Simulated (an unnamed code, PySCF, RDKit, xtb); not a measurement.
# CH9AlSi2: from the formula to a structure, part 2 of 3

Given the formula CH9AlSi2 and nothing else, which arrangement of the atoms is the most stable in the gas at 298.15 K, and what are its properties?

xtb, the unnamed code and PySCF; isolated molecules. Earlier steps stand in the parts before.

### 6 After refinement

```
label     spin  r2SCAN-D4/def2-SVP (kcal/mol)  r2SCAN-D4/def2-SVP, relaxed (kcal/mol)     time                   note
c611a  singlet                            0.0                                     0.0     76 s                       
c925a  singlet                            2.3                                     1.0     43 s  same minimum as c925b
c925b  singlet                            2.3                                     1.0     46 s                       
c050a  singlet                            1.3                                     1.0     83 s                       
c050b  singlet                            1.5                                     1.0  1.7 min  same minimum as c050a
c408b  singlet                            3.3                                     1.2  1.9 min
```

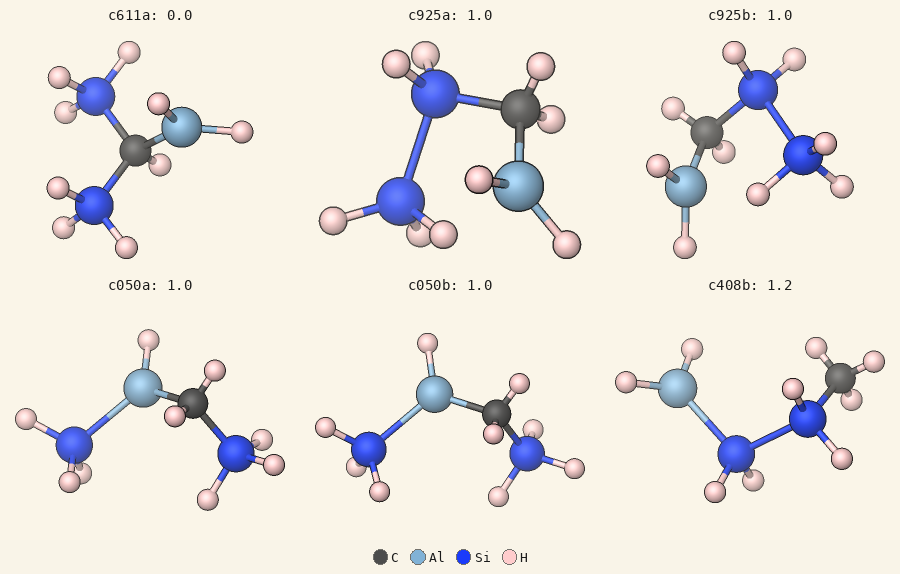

The relaxed structures, with energies at r2SCAN-D4/def2-SVP in kcal/mol.

### 7 Vibrations and thermal terms

The lowest few in one piece go on as finalists. Harmonic vibrations at r2SCAN-D4/def2-SVP test each finalist and give the zero-point energy and the thermal terms. The first, c611a:

Input file input.yaml:

```yaml
crystal:
  periodic: [false, false, false]
  atoms:
    - {symbol: C, position_ang: [-1.456174, -0.111802, -0.336341]}
    - {symbol: Al, position_ang: [-1.159414, -2.025733, -0.047956]}
    - {symbol: Si, position_ang: [-0.842570, 0.915939, 1.115597]}
    - {symbol: Si, position_ang: [-0.709772, 0.470069, -1.962802]}
    - {symbol: H, position_ang: [-2.410418, -2.999823, 0.048821]}
    - {symbol: H, position_ang: [0.325762, -2.574904, 0.083653]}
    - {symbol: H, position_ang: [-2.553699, 0.031229, -0.403817]}
    - {symbol: H, position_ang: [0.646052, 0.825316, 1.218145]}
    - {symbol: H, position_ang: [-1.219883, 2.357432, 0.977536]}
    - {symbol: H, position_ang: [-1.420513, 0.415061, 2.405167]}
    - {symbol: H, position_ang: [0.781645, 0.386394, -1.904238]}
    - {symbol: H, position_ang: [-1.092468, 1.881963, -2.278171]}
    - {symbol: H, position_ang: [-1.170918, -0.391693, -3.099925]}
basis:
  gaussian: {orbitals: def2-SVP}
hamiltonian: {xc: r2scan, dispersion: d4}
scf: {lower_state_search: off}
phonons: {}
```

Run with:

```sh
$ dft run input.yaml --threads 2 --pin off --max-ram 4350MiB --events-out events.jsonl --progress --plain --runs-dir runs
```

The log of the run, shortened:

```text
Warning: RAYON_NUM_THREADS=2 ignored (pool sized by the plan → 2); use --threads N
Functional definition: r2SCAN
  name "r2SCAN"
[...]
1265 factors; their error is unknown
[...]
mean field -23524.70040191 eV, -864.5167941554 hartree, gradient 1.6e-6 eV, S^2 0.000000; 0 other end points of the search recorded, 0 dependent functions left out
[...]
reference -23524.70041588 eV, -864.5167946688 hartree; 28, 28 occupied and 85, 85 virtual orbitals, 1265 factors
[...]
Atom 12 at    -1.170918    -0.391693    -3.099925 Å, force     0.000116     0.000272    -0.000198 eV/Å
Dipole moment:    -0.153525    -0.004326    -0.005713 e Å
Vibrations: 40.76 74.13 112.14 119.26 144.21 191.69 439.88 493.05 571.28 579.80 613.53 636.01 741.73 782.84 797.63 808.47 915.64 935.28 938.30 946.42 948.77 960.47 982.92 1048.00 1928.07 1937.07 2189.52 2191.94 2203.15 2210.07 2217.03 2223.48 3039.14 cm⁻¹, zero-point energy 2.167348 eV
Checks for a lower state left out: stability, starts, cluster_reference, orbital_swaps, neighbouring_geometries, increment
```

It took 2.7 min on 2 threads of Arm Neoverse V2, shared host.

### 8 Zero-point energy and free-energy terms

At 298.15 K and 1 atm, ideal gas, rigid rotor and harmonic oscillator:

```
label                    SMILES     spin  point group  lowest mode (cm⁻¹)  zero-point (kcal/mol)  G − E (kcal/mol)
c611a  [AlH2][CH]([SiH3])[SiH3]  singlet           Cs                  41                   50.0              28.4
c925b   [AlH2][CH2][SiH2][SiH3]  singlet           C1                  97                   51.2              30.6
c050a    [SiH3][CH2][AlH][SiH3]  singlet           C1                  17                   51.2              28.3
c408b       C[SiH2][SiH2][AlH2]  singlet           C1                  44                   52.3              30.0
```

Chiral structures get −RT ln 2 for their mirror image.

### 9 Energies at the top level

Single points at CCSD(T)/def2-SVP + MP2/def2-TZVPP - MP2/def2-SVP on the refined geometries decide the order.

c611a, CCSD(T)/def2-SVP:

Changes to input.yaml since step 7:

```diff
@@ -1 +1,3 @@
+basis:
+  gaussian: {orbitals: def2-SVP}
 crystal:
@@ -16,6 +18,3 @@
     - {symbol: H, position_ang: [-1.170918, -0.391693, -3.099925]}
-basis:
-  gaussian: {orbitals: def2-SVP}
-hamiltonian: {xc: r2scan, dispersion: d4}
-scf: {lower_state_search: off}
-phonons: {}
+magnetization: {spin_polarized: false, initial_magnetization: 0}
+correlation: {method: ccsd_t, frozen_orbitals: {Al: 5, Si: 5, C: 1, H: 0}}
```

Run with:

```sh
$ dft run input.yaml --threads 2 --pin off --max-ram 4350MiB --events-out events.jsonl --progress --plain --runs-dir runs
```

The log of the run, shortened:

```text
Warning: RAYON_NUM_THREADS=2 ignored (pool sized by the plan → 2); use --threads N
Functional definition: HF
  name "HF"
[...]
1099 factors; integrals over basis functions are off by at most 1.2e-3 eV
[...]
mean field -23472.41553107 eV, -862.5953605921 hartree, gradient 1.8e-6 eV, S^2 0.000000; 0 other end points of the search recorded, 0 dependent functions left out
16 core orbitals not correlated: weight in the atoms' cores, before any rotation towards them, 1.000 or more for the frozen orbitals, at most 0.000 for the correlated occupied ones
reference -23472.41553107 eV, -862.5953605921 hartree; 12, 12 occupied and 85, 85 virtual orbitals, 1099 factors
second order -11.36856630 eV of doubles, -0.00000000 eV of singles
cycle   1  -12.71377537 eV  change    -1.3e0 eV  update   9.2e-2
[...]
cycle   8  -13.28502536 eV  change   -1.4e-5 eV  update   2.8e-5
perturbative correction -0.36811187 eV, -0.0135278617 hartree
Total energy: -23486.06866830 eV, -863.0971041309 hartree
```

Run time: 5.1 s. Hardware: 2 threads of Arm Neoverse V2, shared host.

### 10 c611a at MP2/def2-TZVPP

Changes to input.yaml since step 9:

```diff
@@ -1,3 +1 @@
-basis:
-  gaussian: {orbitals: def2-SVP}
 crystal:
@@ -18,3 +16,4 @@
     - {symbol: H, position_ang: [-1.170918, -0.391693, -3.099925]}
-magnetization: {spin_polarized: false, initial_magnetization: 0}
-correlation: {method: ccsd_t, frozen_orbitals: {Al: 5, Si: 5, C: 1, H: 0}}
+basis:
+  gaussian: {orbitals: def2-TZVPP}
+correlation: {method: mp2, frozen_orbitals: {Al: 5, Si: 5, C: 1, H: 0}}
```

Run with:

```sh
$ dft run input.yaml --threads 2 --pin off --max-ram 4350MiB --events-out events.jsonl --progress --plain --runs-dir runs
```

The log of the run, shortened:

```text
Warning: RAYON_NUM_THREADS=2 ignored (pool sized by the plan → 2); use --threads N
[... 2 set-up lines as earlier in the session ...]
[...]
1598 factors; integrals over basis functions are off by at most 1.6e-3 eV
[...]
mean field -23481.48738790 eV, -862.9287451814 hartree, gradient 1.8e-6 eV, S^2 0.000000; 0 other end points of the search recorded, 0 dependent functions left out
16 core orbitals not correlated: weight in the atoms' cores, before any rotation towards them, 1.000 or more for the frozen orbitals, at most 0.000 for the correlated occupied ones
reference -23481.48738790 eV, -862.9287451814 hartree; 12, 12 occupied and 255, 255 virtual orbitals, 1598 factors
second order -14.12092632 eV of doubles, -0.00000000 eV of singles
Total energy: -23495.60831421 eV, -863.4476796521 hartree
```

Wall time 6 s (2 threads of Arm Neoverse V2, shared host); peak memory 0.74 GiB.

### 11 c925b at CCSD(T)/def2-SVP

Input file input.yaml:

```yaml
crystal:
  periodic: [false, false, false]
  atoms:
    - symbol: C
      position_ang: [0.087134, -1.039329, 2.632810]
    - symbol: Al
      position_ang: [0.865697, -2.855083, 2.426401]
    - symbol: Si
      position_ang: [0.886530, 0.044642, 1.331681]
    - symbol: Si
      position_ang: [1.008710, -1.514032, -0.426621]
    - symbol: H
      position_ang: [2.428438, -3.013410, 2.695429]
    - symbol: H
      position_ang: [-0.086975, -4.127193, 2.331800]
    - symbol: H
      position_ang: [0.257306, -0.625699, 3.643646]
    - symbol: H
      position_ang: [-1.005111, -1.076146, 2.468897]
    - symbol: H
      position_ang: [0.162769, 1.292299, 0.929027]
    - symbol: H
      position_ang: [2.288358, 0.410625, 1.703364]
    - symbol: H
      position_ang: [2.166404, -1.526728, -1.367957]
    - symbol: H
      position_ang: [1.136076, -2.817747, 0.376029]
    - symbol: H
      position_ang: [-0.264887, -1.701282, -1.185487]
basis:
  gaussian:
    orbitals: def2-SVP
correlation:
  method: ccsd_t
  frozen_orbitals: {Al: 5, Si: 5, C: 1, H: 0}
```

Run with:

```sh
$ dft run input.yaml --threads 2 --pin off --max-ram 4350MiB --events-out events.jsonl --progress --plain --runs-dir runs
```

The log of the run, shortened:

```text
Warning: RAYON_NUM_THREADS=2 ignored (pool sized by the plan → 2); use --threads N
[... 2 set-up lines as earlier in the session ...]
[...]
1105 factors; integrals over basis functions are off by at most 1.4e-3 eV
[...]
mean field -23472.06947780 eV, -862.5826433690 hartree, gradient 1.6e-6 eV, S^2 0.000000; 0 other end points of the search recorded, 0 dependent functions left out
16 core orbitals not correlated: weight in the atoms' cores, before any rotation towards them, 1.000 or more for the frozen orbitals, at most 0.000 for the correlated occupied ones
reference -23472.06947780 eV, -862.5826433690 hartree; 12, 12 occupied and 85, 85 virtual orbitals, 1105 factors
second order -11.46057331 eV of doubles, -0.00000000 eV of singles
cycle   1  -12.86703975 eV  change    -1.4e0 eV  update   9.2e-2
[...]
cycle   8  -13.42986592 eV  change   -1.5e-5 eV  update   2.5e-5
perturbative correction -0.38274355 eV, -0.0140655659 hartree
Total energy: -23485.88208727 eV, -863.0902474045 hartree
```

Wall time 5.4 s (2 threads of Arm Neoverse V2, shared host).

### 12 The ranking

Energies in kcal/mol from c611a; G adds the thermal terms to the CCSD(T)/def2-SVP + MP2/def2-TZVPP - MP2/def2-SVP energy. The columns left of the relaxed level are at the tight-binding geometries.

```
label                    SMILES     spin  GFN2-xTB  HF/STO-3G  r2SCAN-D4/def2-SVP  r2SCAN-D4/def2-SVP, relaxed  HF/def2-SVP  MP2/def2-SVP  CCSD(T)/def2-SVP + MP2/def2-TZVPP - MP2/def2-SVP    G  share at equilibrium     T1
c611a  [AlH2][CH]([SiH3])[SiH3]  singlet       0.0        0.0                 0.0                          0.0          0.0           0.0                                               0.0  0.0                98.3 %  0.011
c050a    [SiH3][CH2][AlH][SiH3]  singlet       8.4       -3.3                 1.3                          1.0          2.5           4.0                                               2.5  2.4                 1.7 %  0.011
c925b   [AlH2][CH2][SiH2][SiH3]  singlet       4.7       -1.4                 2.3                          1.0          8.0           5.9                                               3.3  5.5               < 0.1 %  0.011
c408b       C[SiH2][SiH2][AlH2]  singlet       9.2       -1.0                 3.3                          1.2          4.5           6.1                                               4.5  6.1               < 0.1 %  0.011
```

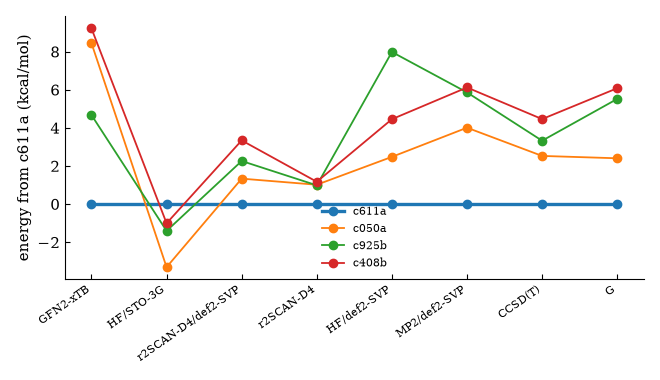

The finalists at each level, measured from c611a.

Lowest found: c611a, `[AlH2][CH]([SiH3])[SiH3]`, a singlet of point group Cs. Bond lengths: C1–Al2 1.958 Å, C1–Si3 1.882 Å, C1–Si4 1.882 Å, Al2–H5 1.588 Å, Al2–H6 1.589 Å, C1–H7 1.109 Å, Si3–H8 1.495 Å, Si3–H9 1.496 Å, Si3–H10 1.499 Å, Si4–H11 1.495 Å, Si4–H12 1.496 Å, Si4–H13 1.499 Å. Some angles: Al2–C1–Si3 111.8°, Al2–C1–Si4 111.7°, Si3–C1–Si4 111.6°, C1–Al2–H5 119.3°, C1–Al2–H6 119.5°, Al2–C1–H7 106.6°, Si3–C1–H7 107.4°, Si4–C1–H7 107.5°, C1–Si3–H8 110.2°, C1–Si3–H9 111.9°.

```xyz
13

C    -1.4562   -0.1118   -0.3363
Al   -1.1594   -2.0257   -0.0480
Si   -0.8426    0.9159    1.1156
Si   -0.7098    0.4701   -1.9628
H    -2.4104   -2.9998    0.0488
H     0.3258   -2.5749    0.0837
H    -2.5537    0.0312   -0.4038
H     0.6461    0.8253    1.2181
H    -1.2199    2.3574    0.9775
H    -1.4205    0.4151    2.4052
H     0.7816    0.3864   -1.9042
H    -1.0925    1.8820   -2.2782
H    -1.1709   -0.3917   -3.0999
```

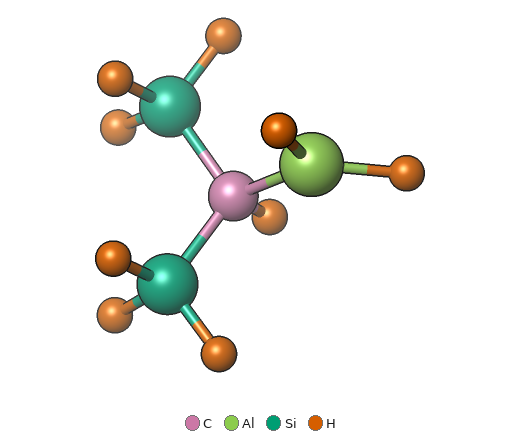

The lowest structure found, seen from a chosen angle (carbon pink, aluminium green, silicon teal, hydrogen orange).

### 13 Density, orbitals and dipole (PBE0/def2-TZVPD)

Input file input.yaml:

```yaml
basis:
  gaussian: {orbitals: def2-TZVPD}
crystal:
  periodic: [false, false, false]
  atoms:
    - symbol: C
      position_ang: [-1.456174, -0.111802, -0.336341]
    - symbol: Al
      position_ang: [-1.159414, -2.025733, -0.047956]
    - symbol: Si
      position_ang: [-0.842570, 0.915939, 1.115597]
    - symbol: Si
      position_ang: [-0.709772, 0.470069, -1.962802]
    - symbol: H
      position_ang: [-2.410418, -2.999823, 0.048821]
    - symbol: H
      position_ang: [0.325762, -2.574904, 0.083653]
    - symbol: H
      position_ang: [-2.553699, 0.031229, -0.403817]
    - symbol: H
      position_ang: [0.646052, 0.825316, 1.218145]
    - symbol: H
      position_ang: [-1.219883, 2.357432, 0.977536]
    - symbol: H
      position_ang: [-1.420513, 0.415061, 2.405167]
    - symbol: H
      position_ang: [0.781645, 0.386394, -1.904238]
    - symbol: H
      position_ang: [-1.092468, 1.881963, -2.278171]
    - symbol: H
      position_ang: [-1.170918, -0.391693, -3.099925]
total_charge: 0
hamiltonian: {xc: pbe0}
output: {forces: true, orbitals: {seedname: orbitals}}
```

Run with:

```sh
$ dft run input.yaml --threads 2 --pin off --max-ram 4350MiB --events-out events.jsonl --progress --plain --runs-dir runs
```

The log of the run, shortened:

```text
Warning: RAYON_NUM_THREADS=2 ignored (pool sized by the plan → 2); use --threads N
Functional definition: PBE0
  name "PBE0"
[...]
1519 factors; their error is unknown
[...]
mean field -23525.33846115 eV, -864.5402424002 hartree, gradient 1.3e-5 eV, S^2 0.000000; 0 other end points of the search recorded, 0 dependent functions left out
[...]
reference -23525.33850874 eV, -864.5402441492 hartree; 28, 28 occupied and 219, 219 virtual orbitals, 1519 factors
[...]
Atom 8 at    -1.219883     2.357432     0.977536 Å, force     0.029594    -0.130901     0.011470 eV/Å
Atom 9 at    -1.420513     0.415061     2.405167 Å, force     0.049775     0.038674    -0.115282 eV/Å
Atom 10 at     0.781645     0.386394    -1.904238 Å, force    -0.131629     0.005596    -0.000787 eV/Å
Atom 11 at    -1.092468     1.881963    -2.278171 Å, force     0.030182    -0.128884     0.029412 eV/Å
Atom 12 at    -1.170918    -0.391693    -3.099925 Å, force     0.039529     0.071497     0.103990 eV/Å
Dipole moment:    -0.155733    -0.001971    -0.006158 e Å
```

It took 9.3 s on 2 threads of Arm Neoverse V2, shared host; peak memory 0.8 GiB.

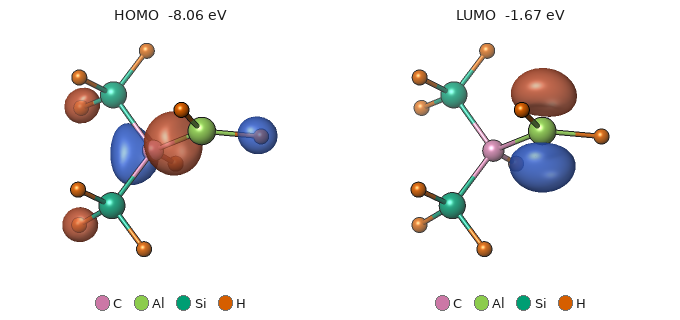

Frontier orbitals of this run, surfaces at ±0.2 Å^-3/2.

(Continued in part 3 of 3.)
